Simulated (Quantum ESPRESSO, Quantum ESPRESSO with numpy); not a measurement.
## KMgBr3 (invented, perovskite type): polar coupling, polarons and model mobilities

Wanted: Fröhlich constants, polaron energies and a first estimate of mobilities in KMgBr3 (invented, perovskite type). The cell was relaxed beforehand at this level; its volume lies 0.3 % under that of the starting entry.

Main program and level: Quantum ESPRESSO 7.5; DFT PBE, scalar-relativistic, plane waves, GBRV ultrasoft pseudopotentials.

### Step 1. Starting point

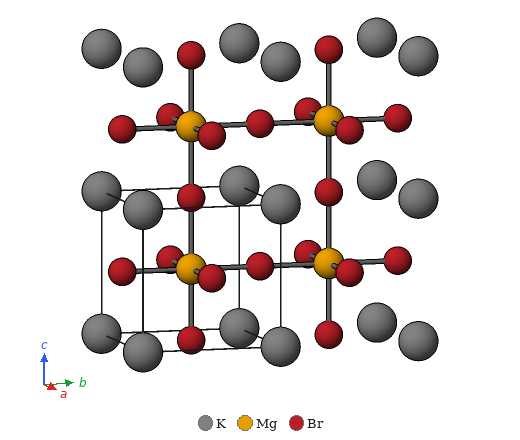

The cell as given, slightly off an axis (potassium grey, magnesium orange, bromine red). 1×2×2 cells are drawn. Some periodic images of atoms are drawn too.

Coordinates:

```cif
data_structure
_symmetry_space_group_name_H-M 'Pm-3m'
_symmetry_Int_Tables_number 221
_cell_length_a 5.3543
_cell_length_b 5.3543
_cell_length_c 5.3543
_cell_angle_alpha 90.000
_cell_angle_beta 90.000
_cell_angle_gamma 90.000
_cell_volume 153.50
loop_
_atom_site_label
_atom_site_type_symbol
_atom_site_symmetry_multiplicity
_atom_site_Wyckoff_symbol
_atom_site_fract_x
_atom_site_fract_y
_atom_site_fract_z
_atom_site_occupancy
K1 K 1 a 0.00000 0.00000 0.00000 1
Mg1 Mg 1 b 0.50000 0.50000 0.50000 1
Br1 Br 3 c 0.50000 0.50000 0.00000 1
```

### Step 2. Ground state

The self-consistent density of the unstrained cell, on which its band runs build.

scf.in

```
&CONTROL
  calculation = 'scf'
  prefix      = 'x'
  outdir      = './tmp'
  pseudo_dir  = './pseudo'
  tprnfor     = .true.
  tstress     = .true.
/
&SYSTEM
  ibrav       = 0
  nat         = 5
  ntyp        = 3
  ecutwfc     = 45.0
  ecutrho     = 270.0
  occupations = 'fixed'
  nbnd        = 22
/
&ELECTRONS
  conv_thr         = 1.0d-12
  mixing_beta      = 0.7
  electron_maxstep = 100
/
ATOMIC_SPECIES
 K      39.0983  K.upf
 Mg     24.3050  Mg.upf
 Br     79.9040  Br.upf
CELL_PARAMETERS angstrom
     5.354254915    0.000000000    0.000000000
     0.000000000    5.354254915    0.000000000
     0.000000000    0.000000000    5.354254915
ATOMIC_POSITIONS crystal
 K      0.000000000   0.000000000   0.000000000
 Mg     0.500000000   0.500000000   0.500000000
 Br     0.500000000   0.500000000   0.000000000
 Br     0.500000000   0.000000000   0.500000000
 Br     0.000000000   0.500000000   0.500000000
K_POINTS automatic
 4 4 4 0 0 0
```

Command:

```sh
$ OMP_NUM_THREADS=1 mpirun -n 4 pw.x -nk 4 -in scf.in > scf.out
```

What it wrote:

```text
Program PWSCF v.7.5

     This program is part of the open-source Quantum ESPRESSO suite
     for quantum simulation of materials; please cite
         "P. Giannozzi et al., J. Phys.:Condens. Matter 21 395502 (2009);
         "P. Giannozzi et al., J. Phys.:Condens. Matter 29 465901 (2017);
         "P. Giannozzi et al., J. Chem. Phys. 152 154105 (2020);
     in publications or presentations arising from this work. More details at

     Message from routine setup:
[...]
Total force =     0.000000     Total SCF correction =     0.000000

     Computing stress (Cartesian axis) and pressure

          total   stress  (Ry/bohr**3)                   (kbar)     P=       -0.02
[...]
0.00000000  -0.00000012   0.00000000            0.00       -0.02        0.00
   0.00000000   0.00000000  -0.00000012            0.00        0.00       -0.02

     Writing all to output data dir ./tmp/x.save/ :
     XML data file, charge density, pseudopotentials, collected wavefunctions

   JOB DONE.
[key lines of the parts left out:]
!    total energy              =    -323.42696950 Ry
convergence has been achieved in  10 iterations
```

Run time: 25 s. Hardware: 4 MPI ranks of Intel Xeon Platinum 8488C (Sapphire Rapids), shared host; peak memory 0.16 GiB; 98 s of CPU time.

A gap read on the k-mesh alone can miss the band edges.

Numbers from this step:

```
free energy                  : -4400.4481 eV
energy per atom              : -880.0896 eV
volume per atom              : 30.70 Å³
pressure                     : -0.002 GPa
gap on the ground-state mesh : 2.665 eV
```

At this level the gap is 2.66 eV on the k-mesh of the self-consistent run, which can miss the band edges.

### Step 3. Curvature at the band edges

Central differences along 13 directions give the curvature at each extremum. Two step lengths are used, which the caption names.

bands.in

```
&CONTROL
  verbosity = 'high'
  calculation = 'bands'
  prefix      = 'x'
  outdir      = './tmp'
  pseudo_dir  = './pseudo'
/
&SYSTEM
  nbnd = 31
  ibrav       = 0
  nat         = 5
  ntyp        = 3
  ecutwfc     = 45.0
  ecutrho     = 270.0
  occupations = 'fixed'
/
&ELECTRONS
  diago_full_acc = .true.
  diago_thr_init = 1.0d-9
  conv_thr         = 1.0d-12
  mixing_beta      = 0.7
  electron_maxstep = 100
/
ATOMIC_SPECIES
 K      39.0983  K.upf
 Mg     24.3050  Mg.upf
 Br     79.9040  Br.upf
CELL_PARAMETERS angstrom
     5.354254915    0.000000000    0.000000000
     0.000000000    5.354254915    0.000000000
     0.000000000    0.000000000    5.354254915
ATOMIC_POSITIONS crystal
 K      0.000000000   0.000000000   0.000000000
 Mg     0.500000000   0.500000000   0.500000000
 Br     0.500000000   0.500000000   0.000000000
 Br     0.500000000   0.000000000   0.500000000
 Br     0.000000000   0.500000000   0.500000000
K_POINTS crystal
 159
   0.000000000  0.000000000  0.000000000 1
   0.006817249  0.000000000  0.000000000 1
   0.000000000  0.006817249  0.000000000 1
   0.000000000  0.000000000  0.006817249 1
   0.004820523  0.004820523  0.000000000 1
   0.004820523 -0.004820523  0.000000000 1
   0.004820523  0.000000000  0.004820523 1
   0.004820523  0.000000000 -0.004820523 1
      [... 151 more points cut here ...]
```

Command:

```sh
$ OMP_NUM_THREADS=1 mpirun -n 4 pw.x -nk 4 -in bands.in > bands.out
```

What it wrote:

```text
[banner, memory and clock lines left out]
Program PWSCF v.7.5

     Atomic positions and unit cell read from directory:
     ./tmp/x.save/

     Message from routine setup:
     using ibrav=0 with symmetry is DISCOURAGED, use correct ibrav instead

     G-vector sticks info

     bravais-lattice index     =            0
     lattice parameter (alat)  =      10.1181  a.u.
     unit-cell volume          =    1035.8425 (a.u.)^3
     number of atoms/cell      =            5
     number of atomic types    =            3
     number of electrons       =        40.00
[...]
8.9399   8.9402   8.9402  11.8221  11.8230  11.8230  13.6250

          k = 0.0000 0.0000 0.0068 (  5257 PWs)   bands (ev):

[...]
8.9399   8.9402   8.9402  11.8221  11.8230  11.8230  13.6245

     [... levels at further points cut ...]
          k = 0.0148-0.0148-0.0148 (  5287 PWs)   bands (ev):

[...]
-9.9304  -9.9304  -9.9304  -0.6222  -0.6156  -0.6156   1.5896   1.5896
     1.5941   1.8759   1.8861   1.8861   5.0368   6.6759   8.5501   8.5501
     8.9447   8.9461   8.9461  11.8156  11.8253  11.8253  13.6054

     XML data file, pseudopotentials, collected wavefunctions
```

Elapsed: 3 min, on 4 MPI ranks; peak memory 0.13 GiB; 12 min of CPU time.

This step gave:

| Quantity | Value |
| --- | --- |
| gap | 2.665 eV |
| least direct gap at the extrema | 3.137 eV |

Principal masses from central differences at 0.008 and 0.03 1/Å; none where several bands meet, where no mass tensor could be fitted or where the gap at the point is too small for a parabola; 0.04 and 0.08 1/Å away from Γ, extrapolated to zero step, since the plane-wave count jumps with k. Band extrema:

| band | point | k1 | k2 | k3 | valleys in the zone | degeneracy | E - E_VBM (eV) | direct gap there (eV) | m1 (m_e) | m2 (m_e) | m3 (m_e) | DOS mass of one valley (m_e) | conductivity mass (m_e) | non-parabolicity (1/eV) |
| --- | --- | --- | --- | --- | --- | --- | --- | --- | --- | --- | --- | --- | --- | --- |
| conduction | Γ | 0 | 0 | 0 | 1 | 1 | 2.665 | 3.137 | 0.27 | 0.27 | 0.27 | 0.27 | 0.27 | - |
| valence | R | -0.5 | -0.5 | -0.5 | 1 | 3 | 0 | 5.343 | - | - | - | - | - | - |
| valence | Γ | 0 | 0 | 0 | 1 | 3 | -0.4725 | 3.137 | - | - | - | - | - | - |

The refined gap is 2.665 eV, within a few meV of the value on the ground-state mesh. The valence top is threefold here, which spin–orbit coupling would split.

### Step 4. Deformation potentials

Levels of different cells share no zero. Differences between bands need none; single edges are taken against the potential at the nuclei and a deep semicore band.

This step: DFT PBE, scalar-relativistic, plane waves, GBRV ultrasoft pseudopotentials (Quantum ESPRESSO with numpy post-processing).

Numbers from this step:

```
bulk modulus                            : 25.6 GPa
conduction volume potential             : -1.218 eV, from the deepest semicore band
valence volume potential                : 2.505 eV, from the deepest semicore band
C11                                     : 45.9 GPa
C12                                     : 15.4 GPa
C44                                     : 13.4 GPa
effective acoustic potentials           : 1.22 eV, electrons, as the scattering model takes them: the volume part, with a shear part where a uniaxial potential or b and d were obtained; below cubic symmetry the r.m.s. over the strain directions that were run, each counted once
volume deformation potential of the gap : -3.723 eV, dE_gap/dlnV
pressure coefficient of the gap         : 145.3 meV/GPa
```

Central differences at +-0.01; hydro per unit volume strain; trig: xy = yz = xz; mean over a degenerate set; potential at the nuclei: smooth potential under a Gaussian of 0.2 Å, mean over atoms; neither reference gives absolute potentials. Deformation, by row:

```csv
strain,band,point,kx (Å⁻¹),ky (Å⁻¹),kz (Å⁻¹),"dE/d(strain), from the electrostatic potential at the nuclei (eV)",the same from the deepest semicore band (eV),lowest branch less the mean (eV),highest branch less the mean (eV)
hydro,conduction,Γ,0,0,0,-3.657,-1.218,-,-
hydro,valence,R,-0.587,-0.587,-0.587,0.066,2.505,0,0
zz,conduction,Γ,0,0,0,-3.661,-1.221,-,-
zz,valence,R,-0.587,-0.587,-0.587,0.068,2.509,-0.74,1.479
trig,conduction,Γ,0,0,0,0.005,0.006,-,-
trig,valence,R,-0.587,-0.587,-0.587,-0.003,-0.002,-1.143,0.572
```

One per cent more volume, by uniform scaling, moves the gap of 2.66 eV by -37 meV.

### Step 5. Linear response at Γ

Polar scattering is set by the two dielectric constants and the longitudinal optical modes, which linear response at the zone centre gives.

This step: DFT PBE, scalar-relativistic, plane waves, GBRV ultrasoft pseudopotentials (Quantum ESPRESSO 7.5).

ph.in

```
phonons
&INPUTPH
  prefix = 'x'
  outdir = './tmp'
  fildyn = 'g.dyn'
  tr2_ph = 1.0d-16
  epsil  = .true.
/
0.000000000 0.000000000 0.000000000
```

scf.in is that of step 2.

Command:

```sh
$ OMP_NUM_THREADS=1 mpirun -n 4 ph.x -nk 4 -in ph.in > ph.out
```

What it wrote:

```text
[banner, memory and clock lines left out]
Program PHONON v.7.5

     ./tmp/x.save/

     IMPORTANT: XC functional enforced from input :
     Exchange-correlation= PBE
                           (   1   4   3   4   0   0   0)
     Any further DFT definition will be discarded
     Please, verify this is what you really want

     G-vector sticks info

     Reading collected, re-writing distributed wavefunctions in ./tmp/

     Number and degeneracy of irreps per q-point
       N         xq(1)         xq(2)         xq(3)   N irreps
[...]
freq (    3) =      -0.197140 [THz] =      -6.575897 [cm-1]
[...]
freq (   14) =       5.620408 [THz] =     187.476638 [cm-1]
     freq (   15) =       5.620408 [THz] =     187.476638 [cm-1]
 **************************************************************************

     Mode symmetry, O_h (m-3m)  point group:

     freq (   1-   3) =         -6.6  [cm-1]   --> T_1u G_15  G_4- I
     freq (   4-   6) =         30.0  [cm-1]   --> T_1u G_15  G_4- I
     freq (   7-   9) =         43.7  [cm-1]   --> T_2u G_25  G_5-
     freq (  10-  12) =         83.3  [cm-1]   --> T_1u G_15  G_4- I
     freq (  13-  15) =        187.5  [cm-1]   --> T_1u G_15  G_4- I
```

Elapsed: 14 min, on 4 MPI ranks; peak memory 0.18 GiB.

ε∞:

```
3.18 0.00 0.00
0.00 3.18 0.00
0.00 0.00 3.18
```

Born charge (rows field, columns displacement), before the sum rule (e), principal values of the symmetric part by kind of site:

```
atom  atoms with these values    low  middle   high   mean
  K1                        1   1.31    1.31   1.31   1.31
 Mg2                        1   2.46    2.46   2.46   2.46
 Br3                        3  -2.12   -0.83  -0.83  -1.26
```

In full for Mg2:

```
2.46 0.00 0.00
0.00 2.46 0.00
0.00 0.00 2.46
```

Normalised displacements of the dynamical-matrix file; no sum rule. The modes at Γ (shares of kinetic energy by element, %) (negative means imaginary):

| mode | frequency (cm⁻¹) | symmetry | K % | Mg % | Br % |
| --- | --- | --- | --- | --- | --- |
| 1 | -6.6 | T_1u G_15 G_4- I | 11 | 8 | 81 |
| 2 | -6.6 | T_1u G_15 G_4- I | 11 | 8 | 81 |
| 3 | -6.6 | T_1u G_15 G_4- I | 11 | 8 | 81 |
| 4 | 30.0 | T_1u G_15 G_4- I | 87 | 0 | 13 |
| 5 | 30.0 | T_1u G_15 G_4- I | 87 | 0 | 13 |
| 6 | 30.0 | T_1u G_15 G_4- I | 87 | 0 | 13 |
| 7 | 43.7 | T_2u G_25 G_5- | 0 | 0 | 100 |
| 8 | 43.7 | T_2u G_25 G_5- | 0 | 0 | 100 |
| 9 | 43.7 | T_2u G_25 G_5- | 0 | 0 | 100 |
| 10 | 83.3 | T_1u G_15 G_4- I | 2 | 34 | 64 |
| 11 | 83.3 | T_1u G_15 G_4- I | 2 | 34 | 64 |
| 12 | 83.3 | T_1u G_15 G_4- I | 2 | 34 | 64 |
| 13 | 187.5 | T_1u G_15 G_4- I | 0 | 57 | 43 |
| 14 | 187.5 | T_1u G_15 G_4- I | 0 | 57 | 43 |
| 15 | 187.5 | T_1u G_15 G_4- I | 0 | 57 | 43 |

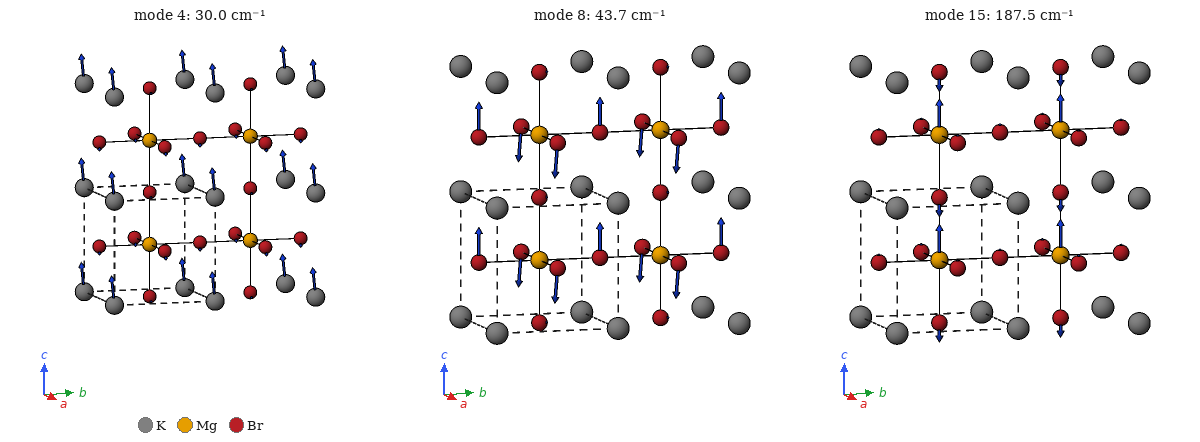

Displacement patterns of modes 4, 8 and 15 at Γ; arrows are exaggerated. 1×2×2 cells are drawn. Some periodic images of atoms are drawn too.

### Step 6. dynmat.x

The dynamical matrix is diagonalised with the sum rule, and the modes' dipoles give the ionic part of the static constant.

dynmat.in

```
&INPUT
  fildyn = 'g.dyn'
  asr    = 'simple'
  fileig = 'dynmat.eig'
  lperm  = .true.
/
```

Command:

```sh
$ dynmat.x -in dynmat.in > dynmat.out
```

What it wrote:

```text
[banner, memory and clock lines left out]
Program DYNMAT v.7.5

     Reading Dynamical Matrix from file g.dyn
     ...Force constants read
     ...epsilon and Z* read
     A direction for q was not specified:TO-LO splitting will be absent

     Polarizability (A^3 units)
     multiply by 0.579227 for Clausius-Mossotti correction
        26.619943    0.000000    0.000000
         0.000000   26.619943    0.000000
         0.000000    0.000000   26.619943

     IR activities are in (D/A)^2/amu units

# mode   [cm-1]    [THz]      IR
    1     -0.00   -0.0000    0.0000
[...]
freq (    7) =       1.321054 [THz] =      44.065604 [cm-1]
[...]
freq (    8) =       1.321054 [THz] =      44.065604 [cm-1]
[...]
freq (    9) =       1.321054 [THz] =      44.065604 [cm-1]
[...]
freq (   14) =       5.639053 [THz] =     188.098560 [cm-1]
[...]
freq (   15) =       5.639053 [THz] =     188.098560 [cm-1]
[...]
( -0.050771   0.000000     0.292623   0.000000    -0.000000   0.000000   )
 (  0.291287   0.000000    -0.051004   0.000000    -0.000000   0.000000   )
 **************************************************************************
```

It took 0.76 s on 1 thread; peak memory 0.14 GiB.

Unit eigenvectors of the mass-weighted matrix after the sum rule; no LO-TO term. Modes at Γ, with each element's share of the kinetic energy:

```csv
mode,frequency (cm⁻¹),symmetry,K %,Mg %,Br %
1,0.0,T_1u G_15 G_4- I,13,8,79
2,0.0,T_1u G_15 G_4- I,13,8,79
3,0.0,T_1u G_15 G_4- I,13,8,79
4,29.1,T_1u G_15 G_4- I,85,0,15
5,29.1,T_1u G_15 G_4- I,85,0,15
6,29.1,T_1u G_15 G_4- I,85,0,15
7,44.1,T_2u G_25 G_5-,0,0,100
8,44.1,T_2u G_25 G_5-,0,0,100
9,44.1,T_2u G_25 G_5-,0,0,100
10,84.2,T_1u G_15 G_4- I,2,34,64
11,84.2,T_1u G_15 G_4- I,2,34,64
12,84.2,T_1u G_15 G_4- I,2,34,64
13,188.1,T_1u G_15 G_4- I,0,58,42
14,188.1,T_1u G_15 G_4- I,0,58,42
15,188.1,T_1u G_15 G_4- I,0,58,42
```

Each mode apart, no LO-TO term. Lines of the infrared spectrum (strongest = 100):

```csv
position (cm⁻¹),lines merged,label,"IR intensity, relative"
29,3,T_1u G_15 G_4- I,27
44,3,T_2u G_25 G_5-,0.0
84,3,T_1u G_15 G_4- I,16
188,3,T_1u G_15 G_4- I,100
```

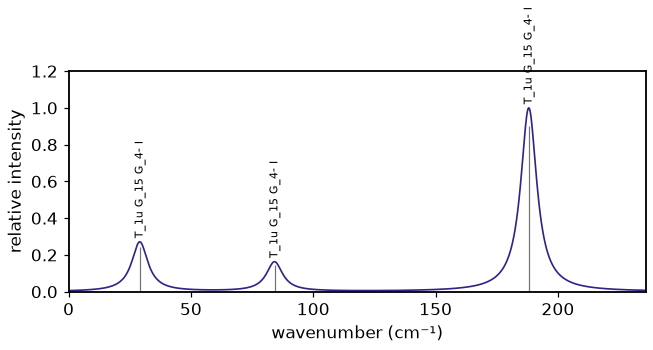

The infrared spectrum, broadened with Lorentzians of width 8 cm⁻¹; bars mark the lines.

ε₀ (ions relaxed, fixed cell):

```
33.52  0.00  0.00
 0.00 33.52  0.00
 0.00  0.00 33.52
```

(Continued in part 2 of 2.)

[Launcher and loader lines and one remark on files are left out of these logs.]

[Logs are printed without paths, hosts, clocks, repeated set-up lines and the standing remarks that a program may print on its own settings, such as how far it seeks lower states.]

[Hosts, paths, dates, database ids (printed as entryN), source tags and the programs' standing remarks are cut or masked in the printed files.]
